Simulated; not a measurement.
# Sc2H: a trial structure relaxed

The task: take a trial cell of Sc2H to zero force and stress.

Method: DFT PBE, scalar-relativistic, plane waves, PAW.

### Step 1. The structure to begin with

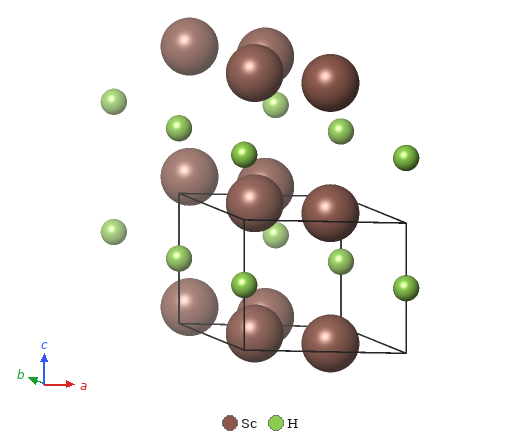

The starting structure, seen slightly off an axis (scandium brown, hydrogen green). 1×2×2 cells are drawn. Atoms on the faces are drawn again on the opposite ones.

As a file:

```cif
data_structure
_symmetry_space_group_name_H-M 'P 1'
_symmetry_Int_Tables_number 1
_cell_length_a 3.7255
_cell_length_b 3.7255
_cell_length_c 3.0264
_cell_angle_alpha 90.000
_cell_angle_beta 90.000
_cell_angle_gamma 120.000
_cell_volume 36.38
loop_
_atom_site_label
_atom_site_type_symbol
_atom_site_fract_x
_atom_site_fract_y
_atom_site_fract_z
_atom_site_occupancy
Sc1 Sc 0.33333 0.66667 0.00000 1
Sc2 Sc 0.66667 0.33333 0.00000 1
H1 H 0.00000 0.00000 0.50000 1
```

The cell is invented: random cell by space group and Wyckoff sites (P6/mmm, No. 191). Lengths come from tabulated atomic sizes and are only a guess.

### Step 2. The guess as it stands, on a coarse mesh

The input, input.yaml:

```yaml
crystal:
  lattice:
    - [3.72549061, 0.0, 0.0]
    - [-1.86274531, 3.22636951, 0.0]
    - [0.0, 0.0, 3.02636477]
  atoms:
    - { symbol: Sc, position: [0.33333333, 0.66666667, 0.0] }
    - { symbol: Sc, position: [0.66666667, 0.33333333, 0.0] }
    - { symbol: H, position: [0.0, 0.0, 0.5] }
basis:
  ecutwfc: 420
kpoints:
  mp_grid: { grid: [6, 6, 6] }
hamiltonian:
  xc: pbe
scf:
  occupations: { method: gaussian, width: 0.1 }
  lower_state_search: "off"
output:
  forces: true
  stress: true
  eigenvalues: true
```

On the command line:

```sh
$ dft run input.yaml --threads 1 --pin off --max-ram 2560MiB --backend cpu --events-out ev --progress --plain --runs-dir out
```

Log (excerpt; [...] marks lines left out):

```text
Warning: RAYON_NUM_THREADS=1 ignored (pool sized by the plan → 1); use --threads N
[...]
Pseudopotentials: kind: paw
Pseudopotential: Sc, paw, valence charge 11, recommended cutoff 420 eV (normal), Sc.paw
Pseudopotential: H, paw, valence charge 1, recommended cutoff 420 eV (normal), H.paw
Functional definition: PBE
[...]
Crystal: 3 atoms, lattice volume = 36.376 Å³
Basis set: ecut = 420 eV, 671 PW (Γ), exchange–correlation on 50×50×48 points (8 copies of the dense FFT grid, shifted against one another)
Bands: 16, of which v1, the nominal top of the filled ones, is band 12 counted from 1 (11 counted from 0)
Symmetry: 24 space group operations
Space group: P6/mmm (ITA 191), of the structure as read, at distance tolerance 3.3e-5 Å
k-points: 28 of 216
[...]
SCF iter   1: F=—  HF=-4281.704480 eV  |F-HF|=—  |Δ(HF+E_count)|=         —  Δρ=1.91e-2  dr2=1.83e-1  ethr=1.77e-3  ⟨swp⟩=4.1  Hψ=1842  notcnv=0
[...]
SCF iter   6: F=-4281.662059 eV  HF=-4281.662059 eV  |F-HF|=6.42e-10  |Δ(HF+E_count)|=   4.22e-8  Δρ=2.81e-6  dr2=1.09e-9  ethr=4.35e-10  ⟨swp⟩=4.4  Hψ=1333  notcnv=0
the search or the solves at the SCF's close seem to have found levels that the self-consistency loop had missed (the run counts 2). By its estimate they hold under 1e-12 electrons; where the run keeps them, the occupations were computed again with them
[...]
SCF converged after 6 iterations
Free energy (F): -4281.662059 eV
[...]
E sigma→0 (E₀):  -4281.648318 eV
Entropy (-TS):   -0.027481 eV (-9.160 meV/atom)
Fermi energy:    13.340160 eV
[...]
--- Forces (eV/Å), atoms counted from 1 ---
  atom   1  Sc    -0.00000000     0.00000000     0.00000000
  atom   2  Sc     0.00000000    -0.00000000     0.00000000
  atom   3  H     -0.00000000     0.00000000     0.00000000
[...]
--- Stress (GPa, compression-positive) ---
       44.715662       0.000000      -0.000000
        0.000000      44.715662      -0.000000
        0.000000      -0.000000      -8.408576
  P = ⅓ Tr σ = 27.0076 GPa (270.076 kbar)
--- Band table (eV; the first three rows and the last of 28) ---
  k-point 0: bands = ["-36.3556", "-34.3728", "-16.0930", "-16.0930", "-14.1822", "-12.9733", "-12.7935", "-12.7935", "6.1562", "12.0052", "14.3709", "14.3709", "15.0638", "15.0638", "16.3999", "16.3999"]
[...]
```

Run time: 3.8 s. Hardware: 1 thread of Intel Xeon at 2.50GHz (Skylake/Cascade Lake), shared host; peak memory 0.32 GiB.

Read-out: pressure 27.0 GPa, largest force 0.00 eV/Å, gap on this mesh none (metal). A cheap, loose relaxation comes first.

### Step 3. Coarse relaxation

input.yaml, as its differences from that of step 2:

```diff
@@ -22 +22,6 @@
   eigenvalues: true
+relax:
+  adjacent_minimum: "off"
+  f_tol: 0.04
+  max_steps: 70
+  cell: { stress_tol: 0.4 }
```

On the command line:

```sh
$ dft run input.yaml --threads 1 --pin off --max-ram 2560MiB --backend cpu --events-out ev --progress --plain --runs-dir out
```

Log:

```text
Warning: RAYON_NUM_THREADS=1 ignored (pool sized by the plan → 1); use --threads N
Engine: dft, x86_64-unknown-linux-gnu
Pseudopotentials: kind: paw
Pseudopotential: Sc, paw, valence charge 11, recommended cutoff 420 eV (normal), Sc.paw
Pseudopotential: H, paw, valence charge 1, recommended cutoff 420 eV (normal), H.paw
Functional definition: PBE
  parameter kappa = 0.804
  parameter beta = 0.06672455060314922
  exchange = pbe_x(kappa = kappa, mu = beta*pi^2/3)
  correlation = pbe_c(beta = beta)
Crystal: 3 atoms, lattice volume = 36.376 Å³
Basis set: ecut = 420 eV, 671 PW (Γ), exchange–correlation on 50×50×48 points (8 copies of the dense FFT grid, shifted against one another)
Bands: 16, of which v1, the nominal top of the filled ones, is band 12 counted from 1 (11 counted from 0)
Symmetry: 24 space group operations
Space group: P6/mmm (ITA 191), of the structure as read, at distance tolerance 3.3e-5 Å
k-points: 28 of 216
Non-local potential: Sc, projectors of the file, l = 0: 3, l = 1: 2, l = 2: 3, l = 3: 1
Non-local potential: H, projectors of the file, l = 0: 2, l = 1: 1
PAW form: soft (Blöchl's): semilocal exchange-correlation on the pseudo side does not see the compensation charge
PAW one-centre angular grid: Sc, 590 points (default); XC on 64 Gauss nodes
PAW one-centre angular grid: H, 110 points (default); XC on 64 Gauss nodes
Initial density: superposition of atomic densities (neutral atoms: chi_scale 0, normalization atom), corrected by the library's trained network
Initial wavefunctions: pseudopotential atomic-orbital guess
Functional: x = pbe(κ = 0.804, μ = 0.2195149727645171), c = pbe(β = 0.06672455060314922)
SCF iter   1: F=—  HF=-4281.704480 eV  |F-HF|=—  |Δ(HF+E_count)|=         —  Δρ=1.91e-2  dr2=1.83e-1  ethr=1.77e-3  ⟨swp⟩=4.1  Hψ=1842  notcnv=0
preconditioner: auto → none  [metal: Δε(μ)=0.022 eV  Ē_g=4.136 eV  σ=0.100 eV  W_gap=0.12  n_scr=8 (ndim 8)  ℏωp=16.3 eV  f_vac=0.000  D(μ)=5.11/eV (n_scr^D=70)  sad-step TF]
SCF iter   2: F=—  HF=-4281.674028 eV  |F-HF|=—  |Δ(HF+E_count)|=   3.05e-2  Δρ=9.69e-3  dr2=5.29e-2  ethr=7.93e-4  ⟨swp⟩=1.5  Hψ=685  notcnv=0  defer=1
SCF iter   3: F=—  HF=-4281.662463 eV  |F-HF|=—  |Δ(HF+E_count)|=   1.16e-2  Δρ=6.04e-4  dr2=1.02e-4  ethr=2.30e-4  ⟨swp⟩=2.0  Hψ=608  notcnv=0  defer=1
SCF iter   4: F=—  HF=-4281.662495 eV  |F-HF|=—  |Δ(HF+E_count)|=   3.21e-5  Δρ=1.01e-4  dr2=2.59e-6  ethr=4.42e-7  ⟨swp⟩=2.8  Hψ=786  notcnv=0  defer=1
SCF iter   5: F=—  HF=-4281.662059 eV  |F-HF|=—  |Δ(HF+E_count)|=   4.36e-4  Δρ=2.28e-5  dr2=1.34e-7  ethr=1.13e-8  ⟨swp⟩=2.0  Hψ=769  notcnv=0  defer=1
SCF iter   6: F=-4281.662059 eV  HF=-4281.662059 eV  |F-HF|=6.38e-10  |Δ(HF+E_count)|=   4.22e-8  Δρ=2.81e-6  dr2=1.09e-9  ethr=4.35e-10  ⟨swp⟩=4.4  Hψ=1333  notcnv=0
the search or the solves at the SCF's close seem to have found levels that the self-consistency loop had missed (the run counts 2). By its estimate they hold under 1e-12 electrons; where the run keeps them, the occupations were computed again with them
SCF 1 converged in 6 iterations: F = -4281.662059 eV  dr2 = 1.09e-9
relax step   1: F+E_penalty+E_count = -4281.66205908 eV  Δ(F+E_penalty+E_count) = +0.000e0 eV  max|allowed force component| = 3.207e-16 eV/Å  Δτ_max = 0.0000 Å  P = +27.008 GPa  Ω = 36.376 Å³  (6 SCF iters, dr2 threshold 1.00e-7 eV, accepted)
Crystal: 3 atoms, lattice volume = 38.997 Å³
Basis set: ecut = 420 eV, 741 PW (Γ), exchange–correlation on 50×50×48 points (8 copies of the dense FFT grid, shifted against one another)
Initial density: handed on by an earlier stage of this run
Initial wavefunctions: those handed on with the density
iter 1 solved again at ethr=6.67e-4 eV; its pass at ethr=3.10e-3 eV (dr2=1.53e-1 eV) is discarded
SCF iter   1: F=—  HF=-4282.587313 eV  |F-HF|=—  |Δ(HF+E_count)|=         —  Δρ=1.58e-2  dr2=1.54e-1  ethr=6.67e-4  ⟨swp⟩=1.0  Hψ=2873  notcnv=0
preconditioner: auto → none  [metal: Δε(μ)=0.064 eV  Ē_g=3.894 eV  σ=0.100 eV  W_gap=0.34  n_scr=8 (ndim 8)  ℏωp=15.7 eV  f_vac=0.000  D(μ)=3.37/eV (n_scr^D=44)]
SCF iter   2: F=—  HF=-4282.544432 eV  |F-HF|=—  |Δ(HF+E_count)|=   4.29e-2  Δρ=3.14e-3  dr2=5.52e-3  ethr=6.67e-4  ⟨swp⟩=2.0  Hψ=640  notcnv=0
SCF iter   3: F=—  HF=-4282.543896 eV  |F-HF|=—  |Δ(HF+E_count)|=   5.36e-4  Δρ=1.00e-3  dr2=2.66e-4  ethr=2.40e-5  ⟨swp⟩=1.9  Hψ=566  notcnv=0
SCF iter   4: F=—  HF=-4282.543638 eV  |F-HF|=—  |Δ(HF+E_count)|=   2.58e-4  Δρ=1.65e-4  dr2=7.07e-6  ethr=1.15e-6  ⟨swp⟩=2.0  Hψ=709  notcnv=0
iter 5 did not close the SCF: its close was put off for the readings that it lacked (scf_convergence_deferred on its scf_iter line)
SCF iter   5: F=-4282.543643 eV  HF=-4282.543643 eV  |F-HF|=1.53e-8  |Δ(HF+E_count)|=   5.71e-6  Δρ=2.15e-5  dr2=5.97e-8  ethr=3.07e-8  ⟨swp⟩=2.3  Hψ=617  notcnv=0
SCF iter   6: F=-4282.543643 eV  HF=-4282.543643 eV  |F-HF|=1.10e-10  |Δ(HF+E_count)|=   2.57e-8  Δρ=4.31e-6  dr2=4.32e-9  ethr=2.59e-10  ⟨swp⟩=1.8  Hψ=1409  notcnv=0
the search or the solves at the SCF's close seem to have found levels that the self-consistency loop had missed (the run counts 1). By its estimate they hold under 1e-12 electrons; where the run keeps them, the occupations were computed again with them
SCF 2 converged in 6 iterations: F = -4282.543643 eV  dr2 = 4.32e-9
relax step   2: F+E_penalty+E_count = -4282.54364340 eV  Δ(F+E_penalty+E_count) = -8.816e-1 eV  max|allowed force component| = 1.912e-16 eV/Å  Δτ_max = 0.0000 Å  P = +19.269 GPa  Ω = 38.997 Å³  energy of the carried Pulay correction = -1.313e-3 eV  (6 SCF iters, dr2 threshold 3.00e-7 eV, accepted)
Crystal: 3 atoms, lattice volume = 42.372 Å³
Basis set: ecut = 420 eV, 825 PW (Γ), exchange–correlation on 50×50×48 points (8 copies of the dense FFT grid, shifted against one another)
iter 1 solved again at ethr=2.44e-4 eV; its pass at ethr=3.10e-3 eV (dr2=5.60e-2 eV) is discarded
SCF iter   1: F=—  HF=-4283.158056 eV  |F-HF|=—  |Δ(HF+E_count)|=         —  Δρ=9.21e-3  dr2=5.62e-2  ethr=2.44e-4  ⟨swp⟩=1.0  Hψ=2825  notcnv=0
preconditioner: auto → none  [metal: Δε(μ)=0.019 eV  Ē_g=3.589 eV  σ=0.100 eV  W_gap=0.10  n_scr=8 (ndim 8)  ℏωp=15.1 eV  f_vac=0.000  D(μ)=3.33/eV (n_scr^D=44)]
SCF iter   2: F=—  HF=-4283.143773 eV  |F-HF|=—  |Δ(HF+E_count)|=   1.43e-2  Δρ=2.23e-3  dr2=2.62e-3  ethr=2.44e-4  ⟨swp⟩=2.0  Hψ=653  notcnv=0
SCF iter   3: F=—  HF=-4283.143726 eV  |F-HF|=—  |Δ(HF+E_count)|=   4.63e-5  Δρ=6.81e-4  dr2=1.18e-4  ethr=1.14e-5  ⟨swp⟩=2.0  Hψ=537  notcnv=0
SCF iter   4: F=—  HF=-4283.143688 eV  |F-HF|=—  |Δ(HF+E_count)|=   3.78e-5  Δρ=1.09e-4  dr2=3.70e-6  ethr=5.11e-7  ⟨swp⟩=2.2  Hψ=602  notcnv=0
iter 5 did not close the SCF: its close was put off for the readings that it lacked (scf_convergence_deferred on its scf_iter line)
SCF iter   5: F=-4283.143692 eV  HF=-4283.143692 eV  |F-HF|=1.69e-8  |Δ(HF+E_count)|=   3.15e-6  Δρ=1.92e-5  dr2=6.65e-8  ethr=1.61e-8  ⟨swp⟩=2.6  Hψ=723  notcnv=0
SCF iter   6: F=-4283.143692 eV  HF=-4283.143692 eV  |F-HF|=1.06e-10  |Δ(HF+E_count)|=   2.13e-8  Δρ=3.14e-6  dr2=3.00e-9  ethr=2.89e-10  ⟨swp⟩=2.1  Hψ=1511  notcnv=0
the search or the solves at the SCF's close seem to have found levels that the self-consistency loop had missed (the run counts 2). By its estimate they hold under 1e-12 electrons; where the run keeps them, the occupations were computed again with them
SCF 3 converged in 6 iterations: F = -4283.143692 eV  dr2 = 3.00e-9
relax step   3: F+E_penalty+E_count = -4283.14369158 eV  Δ(F+E_penalty+E_count) = -6.000e-1 eV  max|allowed force component| = 3.084e-17 eV/Å  Δτ_max = 0.0000 Å  P = +13.202 GPa  Ω = 42.372 Å³  energy of the carried Pulay correction = -2.883e-3 eV  (6 SCF iters, dr2 threshold 3.00e-7 eV, accepted)
[... from here on, the SCF cycles and remarks between the steps are left out ...]
relax step   4: F+E_penalty+E_count = -4283.56465621 eV  Δ(F+E_penalty+E_count) = -4.210e-1 eV  max|allowed force component| = 1.295e-16 eV/Å  Δτ_max = 0.0000 Å  P = +8.944 GPa  Ω = 45.876 Å³  energy of the carried Pulay correction = -4.377e-3 eV  (6 SCF iters, dr2 threshold 3.00e-7 eV, accepted)
relax step   5: F+E_penalty+E_count = -4283.83969098 eV  Δ(F+E_penalty+E_count) = -2.750e-1 eV  max|allowed force component| = 1.049e-16 eV/Å  Δτ_max = 0.0000 Å  P = +4.340 GPa  Ω = 50.356 Å³  energy of the carried Pulay correction = -6.119e-3 eV  (6 SCF iters, dr2 threshold 3.00e-7 eV, accepted)
relax step   6: F+E_penalty+E_count = -4283.99758225 eV  Δ(F+E_penalty+E_count) = -1.579e-1 eV  max|allowed force component| = 3.903e-17 eV/Å  Δτ_max = 0.0000 Å  P = +2.025 GPa  Ω = 52.734 Å³  energy of the carried Pulay correction = -6.958e-3 eV  (6 SCF iters, dr2 threshold 3.00e-7 eV, accepted)
relax step   7: F+E_penalty+E_count = -4284.01185761 eV  Δ(F+E_penalty+E_count) = -1.428e-2 eV  max|allowed force component| = 1.234e-16 eV/Å  Δτ_max = 0.0000 Å  P = -0.437 GPa  Ω = 54.947 Å³  energy of the carried Pulay correction = -7.714e-3 eV  (6 SCF iters, dr2 threshold 3.00e-7 eV, accepted)
relax step   8: F+E_penalty+E_count = -4284.01281882 eV  Δ(F+E_penalty+E_count) = -9.612e-4 eV  max|allowed force component| = 8.943e-17 eV/Å  Δτ_max = 0.0000 Å  P = -0.014 GPa  Ω = 54.540 Å³  energy of the carried Pulay correction = -7.576e-3 eV  (6 SCF iters, dr2 threshold 3.00e-7 eV, accepted)
relax step   9: F+E_penalty+E_count = -4284.14612013 eV  Δ(F+E_penalty+E_count) = -1.333e-1 eV  max|allowed force component| = 8.018e-17 eV/Å  Δτ_max = 0.0000 Å  P = +3.215 GPa  Ω = 54.540 Å³  stress off target by 4.67e0 GPa  SCF on the basis re-selected at this cell (its energy is not comparable with the rows above)  (7 SCF iters)
relax step  10: F+E_penalty+E_count = -4284.21090100 eV  Δ(F+E_penalty+E_count) = -6.478e-2 eV  max|allowed force component| = 1.049e-16 eV/Å  Δτ_max = 0.0000 Å  P = +1.746 GPa  Ω = 57.117 Å³  energy of the carried Pulay correction = -8.593e-4 eV  (6 SCF iters, dr2 threshold 3.00e-7 eV, accepted)
relax step  11: F+E_penalty+E_count = -4284.22343644 eV  Δ(F+E_penalty+E_count) = -1.254e-2 eV  max|allowed force component| = 1.850e-17 eV/Å  Δτ_max = 0.0000 Å  P = -0.430 GPa  Ω = 61.108 Å³  energy of the carried Pulay correction = -2.236e-3 eV  (6 SCF iters, dr2 threshold 3.00e-7 eV, accepted)
relax step  12: F+E_penalty+E_count = -4284.22670940 eV  Δ(F+E_penalty+E_count) = -3.273e-3 eV  max|allowed force component| = 5.243e-17 eV/Å  Δτ_max = 0.0000 Å  P = -0.054 GPa  Ω = 60.236 Å³  energy of the carried Pulay correction = -1.927e-3 eV  (6 SCF iters, dr2 threshold 3.00e-7 eV, accepted)
Basis set: ecut = 420 eV, 1191 PW (Γ), exchange–correlation on 72×72×40 points (8 copies of the dense FFT grid, shifted against one another)
iter 1 solved again at ethr=1.82e-8 eV; its pass at ethr=3.10e-3 eV (dr2=4.18e-6 eV) is discarded
SCF iter   1: F=—  HF=-4284.228620 eV  |F-HF|=—  |Δ(HF+E_count)|=         —  Δρ=2.24e-4  dr2=3.42e-6  ethr=1.82e-8  ⟨swp⟩=2.5  Hψ=3005  notcnv=0
preconditioner: auto → none  [metal: Δε(μ)=0.016 eV  Ē_g=2.696 eV  σ=0.100 eV  W_gap=0.09  n_scr=8 (ndim 8)  ℏωp=12.7 eV  f_vac=0.000  D(μ)=6.09/eV (n_scr^D=68)]
SCF iter   2: F=—  HF=-4284.228638 eV  |F-HF|=—  |Δ(HF+E_count)|=   1.81e-5  Δρ=1.11e-4  dr2=6.97e-7  ethr=1.49e-8  ⟨swp⟩=2.0  Hψ=483  notcnv=0
SCF iter   3: F=—  HF=-4284.228658 eV  |F-HF|=—  |Δ(HF+E_count)|=   2.04e-5  Δρ=9.73e-6  dr2=2.03e-8  ethr=3.03e-9  ⟨swp⟩=2.1  Hψ=560  notcnv=0
iter 4 did not close the SCF: its close was put off for the readings that it lacked (scf_convergence_deferred on its scf_iter line)
SCF iter   4: F=-4284.228659 eV  HF=-4284.228659 eV  |F-HF|=1.12e-9  |Δ(HF+E_count)|=   1.14e-7  Δρ=1.29e-6  dr2=2.84e-10  ethr=8.84e-11  ⟨swp⟩=2.0  Hψ=545  notcnv=0
iter 5 did not close the SCF: its close was put off for the readings that it lacked (scf_convergence_deferred on its scf_iter line)
SCF iter   5: F=-4284.228659 eV  HF=-4284.228659 eV  |F-HF|=2.73e-12  |Δ(HF+E_count)|=   1.20e-9  Δρ=2.74e-7  dr2=3.53e-11  ethr=1.23e-12  ⟨swp⟩=3.0  Hψ=813  notcnv=0
SCF iter   6: F=-4284.228659 eV  HF=-4284.228659 eV  |F-HF|=5.46e-12  |Δ(HF+E_count)|=  3.64e-12  Δρ=5.08e-8  dr2=5.83e-13  ethr=1.00e-12  ⟨swp⟩=1.9  Hψ=1107  notcnv=0
SCF 13 converged in 6 iterations: F = -4284.228659 eV  dr2 = 5.83e-13
relax step  13: F+E_penalty+E_count = -4284.22865854 eV  Δ(F+E_penalty+E_count) = -1.949e-3 eV  max|allowed force component| = 4.318e-17 eV/Å  Δτ_max = 0.0000 Å  P = -0.057 GPa  Ω = 60.236 Å³  stress off target by 1.02e-1 GPa  SCF on the basis re-selected at this cell (its energy is not comparable with the rows above)  (6 SCF iters)
basis re-selected at this cell: Δ(F+E_penalty+E_count) = -1.949e-3 eV, ΔP = -0.003 GPa vs the last step (what re-selecting the basis moved, of the pressure what is left beyond the Pulay correction that the steps carried, after the strain that the cell walked since its last selection, with what the two solves' SCF thresholds leave and, on support functions, any second-order correction that the steps lacked; it is no measure of the basis error at this ecutwfc). The dense FFT grid was sized anew with the basis: this SCF ran on 36×36×20 points, the steps before it on 32×32×20, so part of this shift can come from that change (see relax.cell in the input reference). This SCF's stress stands 1.02e-1 GPa from its target on what of the cell is left free (relax.cell.stress_tol is 4.00e-1 GPa) and its largest allowed force component is 4.32e-17 eV/Å (relax.f_tol is 4.00e-2 eV/Å): within both
SCF converged after 6 iterations
Free energy (F): -4284.228659 eV
Harris-Foulkes:  -4284.228659 eV  (|F-HF|=5.46e-12)
Internal energy: -4284.198216 eV  (E = F + TS)
E sigma→0 (E₀):  -4284.213437 eV
Entropy (-TS):   -0.030442 eV (-10.147 meV/atom)
Fermi energy:    7.340133 eV
--- Per-component energies (eV) ---
  E_band       = -380.257905
  E_kinetic    = 532.941339
  E_local      = -2005.956122  (includes V_loc(G=0)·N_el)
  E_nonlocal   = 172.449586
  E_hartree    = 711.260200
  E_xc         = -215.297954
  E_vxc        = -266.874384  (∫ρ·V_xc dr)
  E_paw        = -1913.093387  (= ΣΔE_a)
  E_vpaw       = -235.337907  (= ΣTr[D̂ρ^β])
  E_aug_tail   = -0.000825  (compensation charges beyond the density's cutoff)
  E_ewald      = -1566.501054
  E_smearing   = -0.030442  (= −TS)
  E_closure    = 0.000000  (closes the sum)
  Σ components = -4284.228659   (vs F -4284.228659, Δ=0.00e0)
--- Forces (eV/Å), atoms counted from 1 ---
  atom   1  Sc    -0.00000000     0.00000000    -0.00000000
  atom   2  Sc     0.00000000    -0.00000000     0.00000000
  atom   3  H      0.00000000     0.00000000     0.00000000
  max |Σ_I F_I| component: 9.25e-18 eV/Å
--- Stress (GPa, compression-positive) ---
       -0.034879       0.000000      -0.000000
        0.000000      -0.034879      -0.000000
       -0.000000      -0.000000      -0.101721
  P = ⅓ Tr σ = -0.0572 GPa (-0.572 kbar)
--- Band table (eV; the first three rows and the last of 28) ---
  k-point 0: bands = ["-42.3597", "-42.2221", "-21.2210", "-21.2210", "-20.7656", "-20.7656", "-20.5253", "-20.4348", "1.7005", "6.4274", "7.3511", "7.4754", "7.4754", "7.7818", "7.7818", "8.4498"]
  k-point 1: bands = ["-42.3335", "-42.1974", "-21.1954", "-21.1954", "-20.7464", "-20.7464", "-20.7255", "-20.6183", "2.2374", "7.1580", "7.6229", "7.6229", "7.7028", "7.7028", "8.2973", "8.4841"]
  k-point 2: bands = ["-42.2805", "-42.1475", "-21.1437", "-21.1437", "-21.1113", "-20.9736", "-20.7077", "-20.7077", "3.6695", "6.9600", "6.9600", "7.7013", "8.2388", "8.2388", "8.9824", "8.9824"]
  k-point 27: bands = ["-42.1884", "-42.1884", "-21.2218", "-21.2218", "-21.1714", "-20.9045", "-20.9045", "-20.6325", "4.6528", "6.7889", "6.7889", "7.5317", "7.9936", "8.2081", "8.2081", "9.5830"]
--- Relaxed structure (11 steps of the walk, 11 accepted, 2 SCFs on fresh bases) ---
  F+E_penalty+E_count = -4284.22865854 eV   max|allowed force component| = 4.318e-17 eV/Å   (the final SCF, on the basis selected at the relaxed cell)
  cell:  # Å, volume = 60.2360 Å³
    - [4.962762562103086, 3.845469875057386e-9, 1.588007085085376e-33]
    - [-2.4813812843818175, 4.297878449808885, 3.706829279037014e-33]
    - [5.277279093526962e-34, 4.2218232748215686e-33, 2.8240894072479765]
  atoms:
    - { symbol: Sc, position: [0.33333333333333326, 0.6666666666666666, 0.0] }
    - { symbol: Sc, position: [0.6666666666666666, 0.33333333333333337, 1.7105694144590052e-49] }
    - { symbol: H, position: [-1.8647297122312635e-34, 4.10392186583034e-34, 0.5] }
```

Run time: 50 s. Hardware: 1 thread of Intel Xeon at 2.50GHz (Skylake/Cascade Lake), shared host; peak memory 0.36 GiB.

Step by step:

```csv
step,energy from step 1 (eV/cell),largest force component (eV/Å),pressure (GPa),volume (Å³)
1,0.0000,0.0000,27.01,36.38
2,-0.8816,0.0000,19.27,39.00
3,-1.4816,0.0000,13.20,42.37
4,-1.9026,0.0000,8.94,45.88
5,-2.1776,0.0000,4.34,50.36
6,-2.3355,0.0000,2.03,52.73
7,-2.3498,0.0000,-0.44,54.95
8,-2.3508,0.0000,-0.01,54.54
9,-2.4841,0.0000,3.22,54.54
10,-2.5488,0.0000,1.75,57.12
11,-2.5614,0.0000,-0.43,61.11
12,-2.5646,0.0000,-0.05,60.24
13,-2.5666,0.0000,-0.06,60.24
```

Step 1 is the start. Steps 9, 13 each repeat the geometry before them on a plane-wave basis chosen anew, so the energy can jump there without any move.

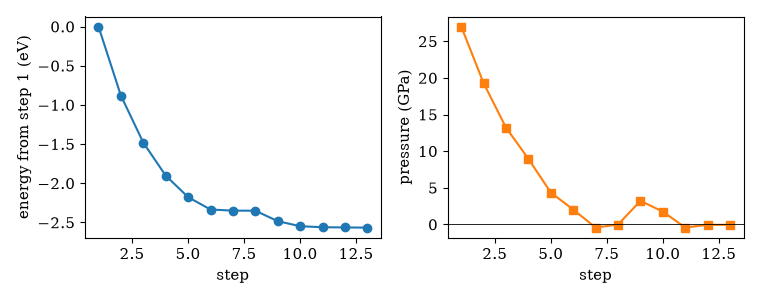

Energy and pressure along the relaxation.

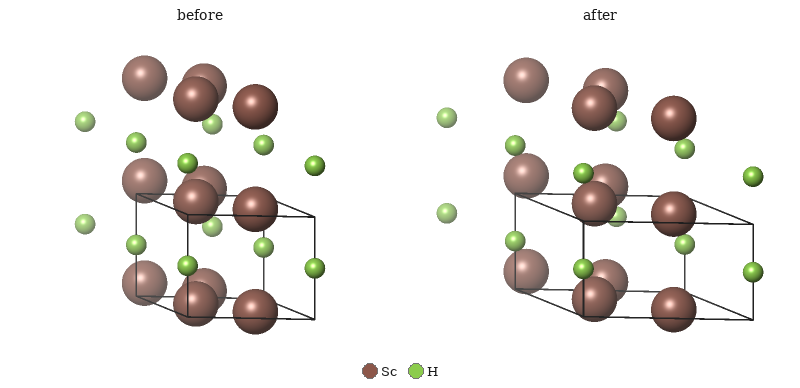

The structure before (left) and after (right) the relaxation, drawn at the same scale.

|  | before | after | change |
| --- | --- | --- | --- |
| a (Å) | 3.725 | 4.963 | +33.2 % |
| b (Å) | 3.725 | 4.963 | +33.2 % |
| c (Å) | 3.026 | 2.824 | -6.7 % |
| volume (Å³/atom) | 12.13 | 20.08 | +65.6 % |
| shortest distance (Å) | 2.151 | 2.824 | +31.3 % |
| space group (0.01 Å) | P6/mmm | P6/mmm | same |

Forces and stress were held to the start's 24 operations: a distortion of lower symmetry was not tested.

(Part 1 of 2 ends here.)
